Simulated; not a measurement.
AlN: single-point calculation

The run: single-point calculation of AlN (Pm-3m, 2 atoms in the cell). Method and program: DFT PBE, scalar-relativistic, plane waves, PAW, no spin polarisation.

Figures and captions count atoms from 1; the log counts them from 0 in places.

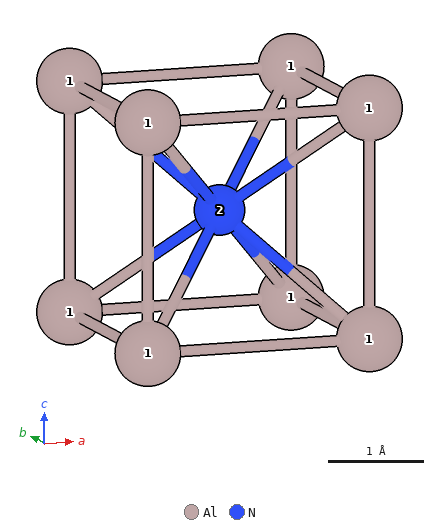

*The structure as given in the input (ball-and-stick view of the cell of the calculation, seen slightly off an axis; atoms are numbered from 1 in the order of the input). An atom can appear more than once, as a periodic image.*

Near neighbours in the periodic cell (some may lie outside the picture): Al has 6 Al at 2.47 Å and 8 N at 2.14 Å; N has 8 Al at 2.14 Å.

**The input**
```yaml
crystal:
  lattice:
    - [2.4733685532, 0.0, 0.0]
    - [0.0, 2.4733685532, 0.0]
    - [0.0, 0.0, 2.4733685532]
  atoms:
    - { symbol: Al, position: [0.0, 0.0, 0.0] }
    - { symbol: "N", position: [0.5, 0.5, 0.5] }
basis:
  ecutwfc: 420
kpoints:
  mp_grid: { grid: [8, 8, 8] }
hamiltonian:
  xc: pbe
scf:
  occupations: { method: gaussian, width: 0.05 }
output:
  forces: true
  stress: true
  eigenvalues: true
```

Hardware: 1 thread of Intel Xeon @ 2.90GHz (Ice Lake), 192 GiB of memory available, shared host.

Command:
```bash
dft run input.yaml --threads 1 --pin off --max-ram 1228MiB --backend cpu --events-out ev --progress --plain --runs-dir out
```

**The program's output**
```
Engine: dft, x86_64-unknown-linux-gnu
Pseudopotentials: kind: paw
Pseudopotential: Al, paw, valence charge 3, recommended cutoff 420 eV (normal), Al.paw
Pseudopotential: N, paw, valence charge 5, recommended cutoff 420 eV (normal), N.paw
Functional definition: PBE
  parameter kappa = 0.804
  parameter beta = 0.06672455060314922
  exchange = pbe_x(kappa = kappa, mu = beta*pi^2/3)
  correlation = pbe_c(beta = beta)
Crystal: 2 atoms, lattice volume = 15.131 Å³
Basis set: ecut = 420 eV, 305 PW (Γ), exchange–correlation on 36×36×36 points (8 copies of the dense FFT grid, shifted against one another)
Bands: 8, of which v1, the nominal top of the filled ones, is band 4 counted from 1 (3 counted from 0)
Symmetry: 48 space group operations
Space group: Pm-3m (ITA 221), of the structure as read, at distance tolerance 2.5e-5 Å
k-points: 35 of 512
Non-local potential: Al, projectors of the file, l = 0: 2, l = 1: 2, l = 2: 1
Non-local potential: N, projectors of the file, l = 0: 2, l = 1: 2, l = 2: 1
PAW form: soft (Blöchl's): semilocal exchange-correlation on the pseudo side does not see the compensation charge
PAW one-centre angular grid: Al, 110 points (default); XC on 64 Gauss nodes
PAW one-centre angular grid: N, 110 points (default); XC on 64 Gauss nodes
Initial density: superposition of atomic densities (neutral atoms: chi_scale 0, normalization atom), corrected by the library's trained network
Initial wavefunctions: pseudopotential atomic-orbital guess
Functional: x = pbe(κ = 0.804, μ = 0.2195149727645171), c = pbe(β = 0.06672455060314922)
SCF iter   1: F=—  HF=-920.476187 eV  |F-HF|=—  |Δ(HF+E_count)|=         —  Δρ=2.88e-3  dr2=8.42e-4  ethr=1.77e-3  ⟨swp⟩=5.1  Hψ=1961  notcnv=0
preconditioner: auto → none  [insulator: Δε(μ)=0.201 eV  Ē_g=16.340 eV  σ=0.050 eV  W_gap=1.00  n_scr=0 (ndim 8)  ℏωp=27.0 eV  f_vac=0.000  D(μ)=0.02/eV (n_scr^D=0)  ε∞_Penn≈3.7]
SCF iter   2: F=—  HF=-920.476353 eV  |F-HF|=—  |Δ(HF+E_count)|=   1.66e-4  Δρ=1.60e-3  dr2=1.56e-4  ethr=1.05e-5  ⟨swp⟩=2.2  Hψ=665  notcnv=0
SCF iter   3: F=—  HF=-920.476420 eV  |F-HF|=—  |Δ(HF+E_count)|=   6.66e-5  Δρ=7.47e-4  dr2=2.61e-5  ethr=1.95e-6  ⟨swp⟩=2.2  Hψ=383  notcnv=0
SCF iter   4: F=—  HF=-920.476536 eV  |F-HF|=—  |Δ(HF+E_count)|=   1.16e-4  Δρ=1.97e-4  dr2=1.87e-6  ethr=3.26e-7  ⟨swp⟩=2.0  Hψ=405  notcnv=0
iter 5 did not close the SCF: its close was put off for the readings that it lacked (scf_convergence_deferred on its scf_iter line)
SCF iter   5: F=-920.476540 eV  HF=-920.476539 eV  |F-HF|=4.97e-8  |Δ(HF+E_count)|=   3.17e-6  Δρ=2.61e-5  dr2=3.51e-8  ethr=2.34e-8  ⟨swp⟩=2.1  Hψ=420  notcnv=0
SCF iter   6: F=-920.476540 eV  HF=-920.476540 eV  |F-HF|=1.94e-10  |Δ(HF+E_count)|=   5.47e-8  Δρ=1.76e-6  dr2=1.78e-10  ethr=4.39e-10  ⟨swp⟩=2.5  Hψ=1286  notcnv=0
SCF 1 converged in 6 iterations: F = -920.476540 eV  dr2 = 1.78e-10
  greatest PAW one-centre occupation: 0.809 electrons in one spin orbital (limit 2), on the N atom at site 1 (counted from 0), in its partial waves of l = 0
```

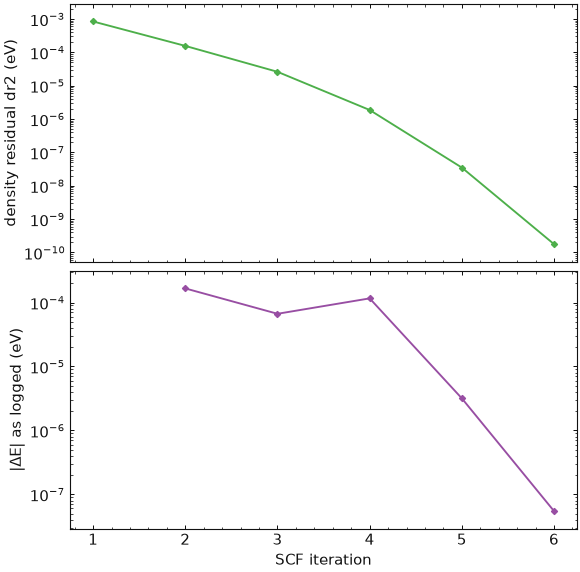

*Convergence of the self-consistent field: density residual dr2 and size of the energy change against the SCF iteration.*

The residual falls at every step.

```
SCF converged after 6 iterations
Free energy (F): -920.476540 eV
Harris-Foulkes:  -920.476540 eV  (|F-HF|=1.94e-10)
Internal energy: -920.476533 eV  (E = F + TS)
E sigma→0 (E₀):  -920.476536 eV
Entropy (-TS):   -0.000006 eV (-0.003 meV/atom)
Fermi energy:    14.608427 eV
--- Per-component energies (eV) ---
  E_band       = 53.931780
  E_kinetic    = 165.731801
  E_local      = -151.005005  (includes V_loc(G=0)·N_el)
  E_nonlocal   = 55.754639
  E_hartree    = 58.691494
  E_xc         = -104.036596
  E_vxc        = -111.026541  (∫ρ·V_xc dr)
  E_paw        = -594.768669  (= ΣΔE_a)
  E_vpaw       = -22.906084  (= ΣTr[D̂ρ^β])
  E_aug_tail   = 0.000091  (compensation charges beyond the density's cutoff)
  E_ewald      = -350.844288
  E_smearing   = -0.000006  (= −TS)
  E_closure    = 0.000000  (closes the sum)
  Σ components = -920.476540   (vs F -920.476540, Δ=0.00e0)
--- Forces (eV/Å), atoms counted from 1 ---
  atom   1  Al    -0.00000000    -0.00000000     0.00000000
  atom   2  N      0.00000000     0.00000000     0.00000000
  max |Σ_I F_I| component: 5.93e-30 eV/Å
--- Stress (GPa, compression-positive) ---
       44.478695       0.000000       0.000000
       -0.000000      44.478695       0.000000
        0.000000       0.000000      44.478695
  P = ⅓ Tr σ = 44.4787 GPa (444.787 kbar)
--- Band table (eV; the first three rows and the last of 35) ---
  k-point 0: bands = ["-5.4699", "12.7270", "12.7270", "12.7270", "17.2373", "20.6179", "20.6179", "32.7420"]
  k-point 1: bands = ["-5.1703", "10.6258", "12.8739", "12.8739", "18.0071", "20.9718", "22.0973", "32.0096"]
  k-point 2: bands = ["-4.3109", "7.2813", "13.2539", "13.2539", "18.9695", "22.0094", "24.0590", "30.2197"]
  k-point 34: bands = ["2.5870", "8.5832", "8.5832", "8.5832", "16.0951", "16.0951", "16.0951", "24.4231"]
```

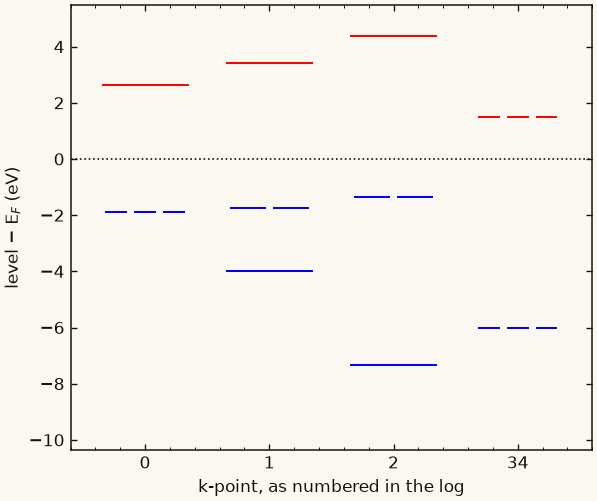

*Kohn–Sham levels near the Fermi level (dotted) at the few k-points that the log prints; levels within 0.02 eV of each other stand side by side.*

The system is metallic on the full mesh.

**Key numbers**

| quantity | value |
| --- | --- |
| outcome | converged |
| space group (tolerance 0.01 Å) | Pm-3m (221) |
| electrons treated | 8 |
| free energy | −920.4765 eV |
| Fermi energy | 14.608 eV |
| gap on the k-point mesh | none (metallic) |
| pressure | 44.48 GPa |
| largest force (length of the vector) | under 0.001 eV/Å |
| wall time | 0.61 s |
| peak memory | 0.25 GiB |

**Notes**

The cell is under a pressure of 44 GPa at this level, so it is not at its equilibrium volume.
